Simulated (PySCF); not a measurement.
C$_{20}$H$_{15}$F$_{3}$: excited-state calculation

C$_{20}$H$_{15}$F$_{3}$, computed with TDDFT BP86/6-31G*, vertical, gas phase, core orbitals frozen in the response, virtual orbitals cut by energy (PySCF 2.14.0).

The geometry comes from this level: GFN2-xTB.

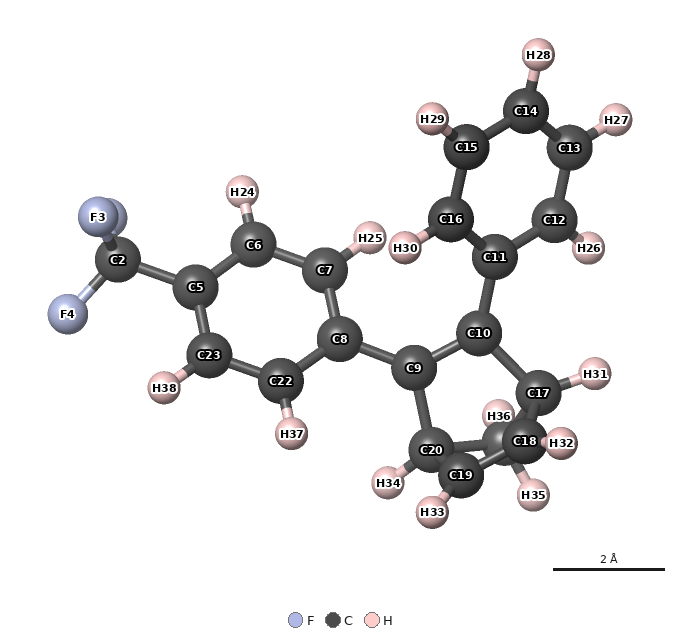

Figure 1. The input geometry (ball-and-stick view, seen on its broad side; atoms are numbered from 1 in the order of the input). Bond lengths as drawn: C–C 1.32 to 1.54 Å, C–F 1.34 to 1.35 Å and C–H 1.07 to 1.09 Å.

Input:
```
{"job": {"kind": "uv", "basis": "6-31G*", "grid": 1, "kgrid": 1, "vcut": 2.5, "nstates": 16, "ntriplets": 0, "tda": false, "delta": [], "pop": false, "xc": "BP86", "scf": {"damp": 0.2}}, "charge": 0, "multiplicity": 1}
F      5.007251     2.228886     1.724337
C      4.729391     2.013849     0.427431
F      4.646804     3.236549    -0.140589
F      5.819996     1.435015    -0.101202
C      3.483218     1.204338     0.225443
C      2.428722     1.327764     1.123854
C      1.286630     0.576519     0.945355
C      1.174474    -0.308468    -0.130284
C      0.001365    -1.139947    -0.295725
C     -1.296944    -0.891593    -0.037456
C     -1.953809     0.336747     0.377264
C     -2.990533     0.314239     1.309639
C     -3.621098     1.485453     1.686210
C     -3.237973     2.693853     1.128591
C     -2.209899     2.727008     0.199453
C     -1.570680     1.560942    -0.172692
C     -2.061443    -2.162988    -0.403211
C     -1.920784    -2.292243    -1.912024
C     -0.644931    -2.540389    -2.167872
C      0.078659    -2.571146    -0.833221
C     -1.020775    -3.207241     0.032155
C      2.237462    -0.406844    -1.031459
C      3.380317     0.347972    -0.863731
H      2.516353     1.999629     1.964213
H      0.473598     0.657018     1.649513
H     -3.286576    -0.622617     1.759105
H     -4.416203     1.455860     2.417332
H     -3.740296     3.605993     1.415163
H     -1.907403     3.666675    -0.238946
H     -0.776596     1.581544    -0.904455
H     -3.071191    -2.238947    -0.012130
H     -2.734719    -2.158765    -2.598163
H     -0.154751    -2.659016    -3.115241
H      1.064715    -3.026514    -0.815777
H     -1.274070    -4.223244    -0.269121
H     -0.800421    -3.180795     1.098989
H      2.157540    -1.069921    -1.878755
H      4.198395     0.269217    -1.564014
```

The first line tells a small driver script what to run in PySCF; the rest is the geometry in Å.

Machine: 1 CPU thread, shared host.

Launched with:
```bash
OMP_NUM_THREADS=1 python <driver script> task.json out
```

What the program printed:
```
damping 0.20 in the first 6 cycles
final grid: 141840 points
cycle   1  E = -1070.2815576492  dE =  3.806e+00  |g| = 1.186e+00  |ddm| = 6.768e+00
cycle   2  E = -1070.2299595818  dE =  5.160e-02  |g| = 1.372e+00  |ddm| = 2.257e+00
cycle   3  E = -1070.0444348660  dE =  1.855e-01  |g| = 1.614e+00  |ddm| = 2.573e+00
cycle   4  E = -1069.1303110500  dE =  9.141e-01  |g| = 2.641e+00  |ddm| = 3.735e+00
cycle   5  E = -1057.9358394060  dE =  1.119e+01  |g| = 5.392e+00  |ddm| = 6.764e+00
cycle   6  E = -479.3246892100  dE =  5.786e+02  |g| = 3.144e+01  |ddm| = 3.872e+02
cycle   7  E = 162.7670861586  dE =  6.421e+02  |g| = 3.620e+01  |ddm| = 4.492e+02
cycle   8  E = -300.3307964437  dE = -4.631e+02  |g| = 3.083e+01  |ddm| = 3.835e+02
cycle   9  E = -695.6916723012  dE = -3.954e+02  |g| = 2.195e+01  |ddm| = 3.265e+02
cycle  10  E = -620.1929716978  dE =  7.550e+01  |g| = 2.619e+01  |ddm| = 2.209e+02
cycle  11  E = -1010.4441991090  dE = -3.903e+02  |g| = 9.923e+00  |ddm| = 2.129e+02
cycle  12  E = -410.7638594679  dE =  5.997e+02  |g| = 3.107e+01  |ddm| = 2.855e+02
cycle  13  E = -839.9873513479  dE = -4.292e+02  |g| = 2.210e+01  |ddm| = 2.410e+02
cycle  14  E = -1004.4958383997  dE = -1.645e+02  |g| = 1.104e+01  |ddm| = 5.704e+01
cycle  15  E = -1051.8272152523  dE = -4.733e+01  |g| = 6.286e+00  |ddm| = 4.501e+01
cycle  16  E = -791.3135064186  dE =  2.605e+02  |g| = 2.111e+01  |ddm| = 8.631e+01
cycle  17  E = -984.0885704746  dE = -1.928e+02  |g| = 1.125e+01  |ddm| = 7.249e+01
cycle  18  E = -1062.5145521495  dE = -7.843e+01  |g| = 4.640e+00  |ddm| = 3.926e+01
cycle  19  E = -1047.9676946638  dE =  1.455e+01  |g| = 6.244e+00  |ddm| = 1.056e+01
cycle  20  E = -1069.9030221470  dE = -2.194e+01  |g| = 1.736e+00  |ddm| = 6.496e+00
cycle  21  E = -1069.9069950565  dE = -3.973e-03  |g| = 1.559e+00  |ddm| = 3.345e+00
cycle  22  E = -1070.4926503092  dE = -5.857e-01  |g| = 6.188e-01  |ddm| = 2.130e+00
cycle  23  E = -1070.5822829942  dE = -8.963e-02  |g| = 1.646e-01  |ddm| = 8.434e-01
cycle  24  E = -1070.5850836163  dE = -2.801e-03  |g| = 1.251e-01  |ddm| = 3.023e-01
cycle  25  E = -1070.5890786598  dE = -3.995e-03  |g| = 3.303e-02  |ddm| = 1.636e-01
cycle  26  E = -1070.5893551185  dE = -2.765e-04  |g| = 1.510e-02  |ddm| = 5.403e-02
cycle  27  E = -1070.5894049108  dE = -4.979e-05  |g| = 5.434e-03  |ddm| = 1.870e-02
cycle  28  E = -1070.5894066935  dE = -1.783e-06  |g| = 4.551e-03  |ddm| = 1.100e-02
cycle  29  E = -1070.5894118955  dE = -5.202e-06  |g| = 2.143e-03  |ddm| = 6.938e-03
cycle  30  E = -1070.5894118716  dE =  2.396e-08  |g| = 6.386e-04  |ddm| = 2.756e-03
cycle  31  E = -1070.5894118290  dE =  4.253e-08  |g| = 2.619e-04  |ddm| = 9.452e-04
cycle  32  E = -1070.5894136728  dE = -1.844e-06  |g| = 1.365e-04  |ddm| = 4.811e-04
cycle  33  E = -1070.5894113957  dE =  2.277e-06  |g| = 1.309e-04  |ddm| = 2.742e-04
cycle  34  E = -1070.5894121218  dE = -7.262e-07  |g| = 4.000e-05  |ddm| = 1.736e-04
converged SCF energy = -1070.5894121218

Static polarisability (au): isotropic 210.579, principal 130.285 223.330 278.123

Singlet excitations
state   eV       nm        f      main configurations
  1   3.1977    387.7   0.14305   H->L 0.92
  2   3.8002    326.3   0.00724   H->L+1 0.91
  3   3.9453    314.3   0.10651   H-1->L 0.80
  4   4.1429    299.3   0.01451   H-2->L 0.42, H->L+3 0.41, H-3->L 0.09
  5   4.1780    296.8   0.02329   H->L+2 0.60, H-3->L 0.23
  6   4.2972    288.5   0.02543   H->L+3 0.45, H-2->L 0.44
  7   4.4170    280.7   0.05096   H->L+4 0.83
  8   4.5537    272.3   0.00580   H-4->L 0.47, H-1->L+1 0.21, H-3->L 0.20
  9   4.7197    262.7   0.12969   H-3->L 0.34, H->L+2 0.20, H-4->L 0.17
 10   4.8594    255.1   0.03086   H-1->L+1 0.66, H-4->L 0.13
 11   5.0135    247.3   0.00503   H-1->L+2 0.56, H-5->L 0.39
 12   5.1240    242.0   0.01979   H-2->L+1 0.58, H-1->L+3 0.26
 13   5.1600    240.3   0.00317   H-1->L+3 0.59, H-2->L+1 0.18, H-3->L+1 0.11
 14   5.2695    235.3   0.08722   H-5->L 0.36, H-1->L+2 0.28
 15   5.3201    233.0   0.01536   H-3->L+1 0.46, H-2->L+2 0.25, H-4->L+1 0.13
 16   5.5023    225.3   0.00111   H-2->L+4 0.41, H-2->L+2 0.25, H-3->L+3 0.10
```

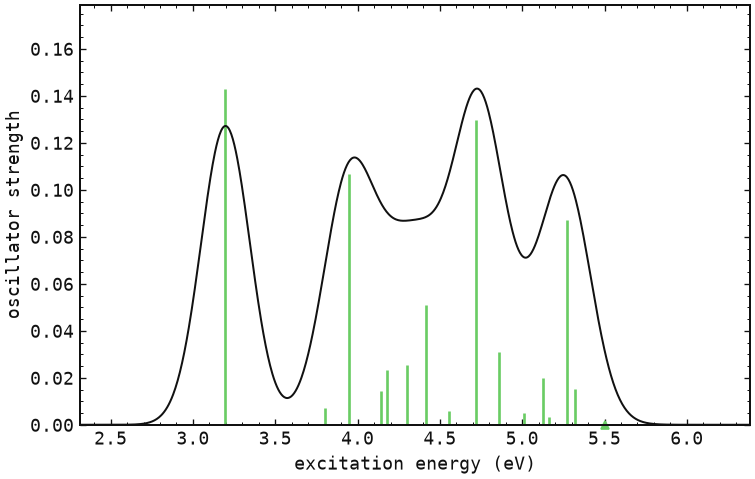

Figure 2. Computed excitations as sticks (degenerate states added up, dark ones marked on the axis), with a Gaussian envelope of 0.35 eV full width at half maximum, scaled to the tallest. Of the 16 states the lowest lies at 3.20 eV (f = 0.143); the strongest line is at 3.20 eV, or 388 nm (f = 0.143).

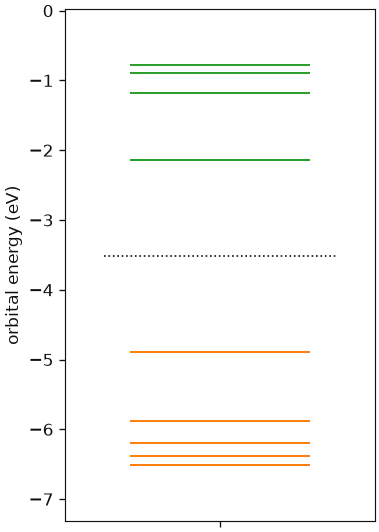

Figure 3. Orbital energies near the frontier; the dotted line parts filled from empty levels, and levels within 0.02 eV of each other stand side by side. Highest filled −4.88 eV, lowest empty −2.14 eV, 2.74 eV apart.

Results in brief:

```tsv
quantity	value
outcome	converged
total energy	−1070.589412 hartree
HOMO	−4.88 eV
LUMO	−2.14 eV
dipole moment	3.23 D
mean polarisability	210.58 a.u.
lowest excitation	3.20 eV
wall time	54 s
peak memory	0.6 GiB
```

Remarks:

Settings chosen away from the usual ones: BP86/6-31G*; 16 states, virtual cutoff 2.5; damp 0.2.

Hardware used: one thread of AMD EPYC 9R45. The machine was shared with other jobs.
